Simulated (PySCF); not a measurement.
```xyz
9

Y     0.0000    0.0000    0.0000
C     1.3763    1.3763    1.3763
N     2.0501    2.0501    2.0501
C    -1.3763   -1.3763    1.3763
N    -2.0501   -2.0501    2.0501
C     1.3763   -1.3763   -1.3763
N     2.0501   -2.0501   -2.0501
C    -1.3763    1.3763   -1.3763
N    -2.0501    2.0501   -2.0501
```

Core potentials replace the inner electrons of Y.

The calculation used RKS PBE0, Y def2-SVP with ECP28, C def2-SVP, N def2-SVP; non-relativistic Hamiltonian with scalar-relativistic core potentials where named; density fitting (PySCF).

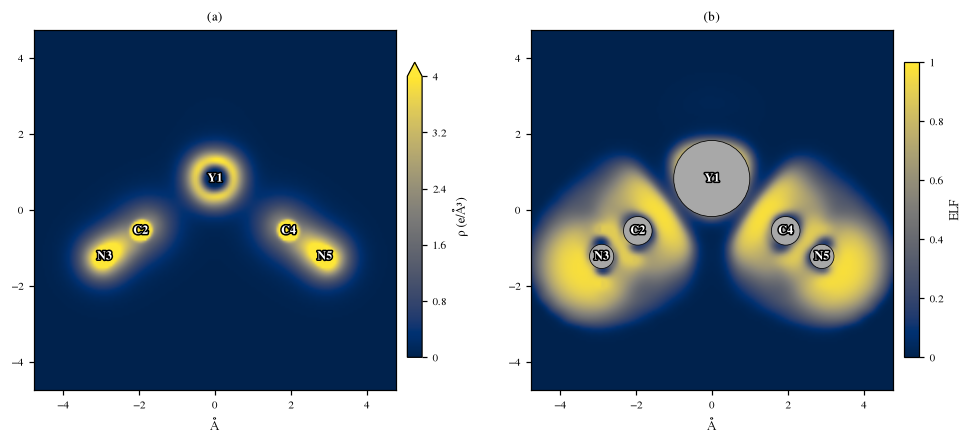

C₄N₄Y (charge −1). (a) electron density; (b) electron localisation function on the plane of atoms C2, Y1 and C4. Grey discs cover the atomic cores in the ELF map.

Q: Read the bonding off the picture.

A: The section cuts through Y, C and N sites. C–N (1.17 Å): ρ at the midpoint is about 3.5 e/Å³; the ELF peaks at about 0.90 between the atoms; a multiple bond. C–Y (2.38 Å): ρ is about 0.42 e/Å³ halfway; the ELF peaks at about 0.95 in the valence shell of C, 0.7 Å from its nucleus, and is about 0.25 at the midpoint. The ELF also peaks beside N3 and N5, away from the bonds: lone-pair regions.

Time and hardware: the PySCF run behind this (9 atoms in its input) took 46 s (wall time) on 4 threads of AMD EPYC (Zen 3). The host was shared with other jobs, which can slow a run.
